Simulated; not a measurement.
# Infrared spectrum of AlH₃ from first principles

AlH₃ in the cubic space group Pm3̄m, with a = 3.384 Å. Zone-centre modes computed with LDA by density-functional perturbation theory on 4 × 4 × 4 wavevectors (a plane-wave cutoff of 844 eV and 12 × 12 × 12 k-points), at the computed lattice constants. Each line is drawn with a width of 10 cm⁻¹, chosen for the plot; the lines are those of transverse modes, and the longitudinal ones of polar modes lie higher.

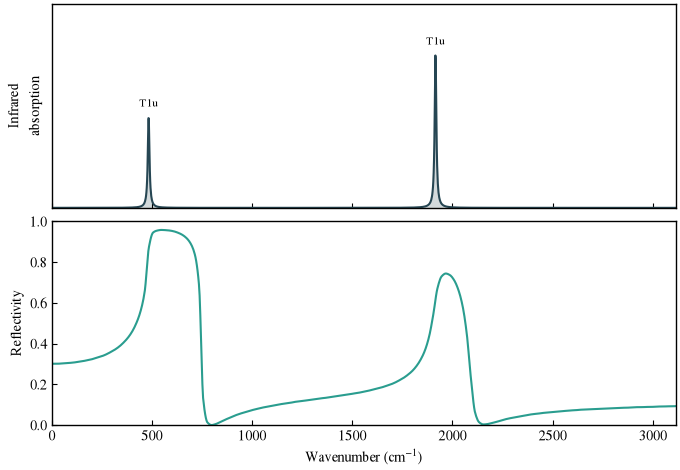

The primitive cell has four atoms, so there are 9 optical modes at the zone centre; they fall on three frequencies. The strongest infrared line is the T1u one at 1915.5 cm⁻¹. The vibrations raise the dielectric constant from 4.13 (electrons alone) to 11.78. More than 80 % of the light is reflected from about 480 to 720 cm⁻¹: the reststrahlen band. The reflectivity treats each mode as an oscillator whose damping is assumed to be 2 % of its frequency. Away from the zone centre this structure has imaginary frequencies with LDA, so it isn't stable at this level.

| frequency (cm⁻¹) | modes | symmetry | infrared (strongest = 100) |
| --- | --- | --- | --- |
| 483.9 | 3 | T1u | 60 |
| 565.6 | 3 | T2u | 0 |
| 1915.5 | 3 | T1u | 100 |

This is a hypothetical crystal: its structure was drawn up for calculations, not measured.

The run (DFPT phonons, LDA, AlH3, 4 atoms, k-mesh 12×12×12, cutoff 843.6 eV, q-mesh 4×4×4) took 12 min on 2 threads of Arm Neoverse V1, shared host.
